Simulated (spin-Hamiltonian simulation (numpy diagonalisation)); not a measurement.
# Ni²⁺: spin levels against field

Levels of a spin Hamiltonian for Ni²⁺ with the field along z. Spin S = 1; g = 2.2577; D = −13600 MHz; E = −3420 MHz.

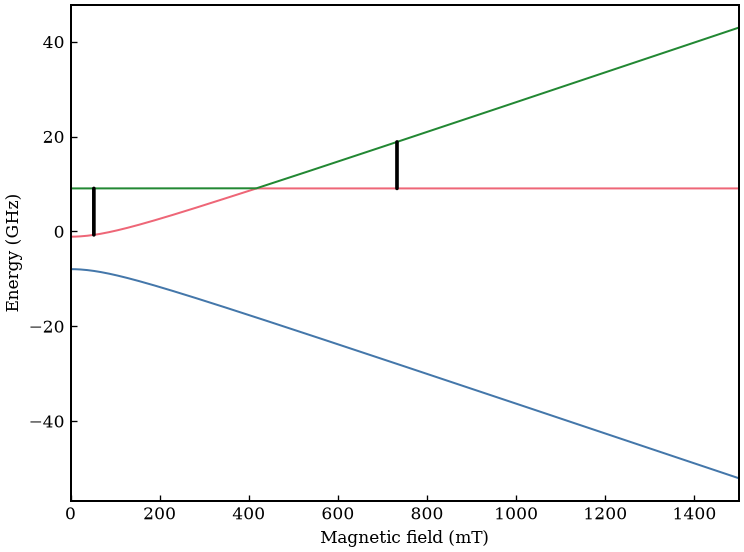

The diagram has 3 levels: 2S + 1 = 3 for the electron spin; the nucleus is left out. At zero field they fall into three groups between 0 and 17000 MHz above the lowest. The splitting is the zero-field splitting of the electron spin. Short strokes mark the allowed transitions at 9.8 GHz: 52.4 mT and 732.6 mT. Levels 2 and 3, counted from below, cross at 417 mT.

Unless a measurement is named, the values are calculated.
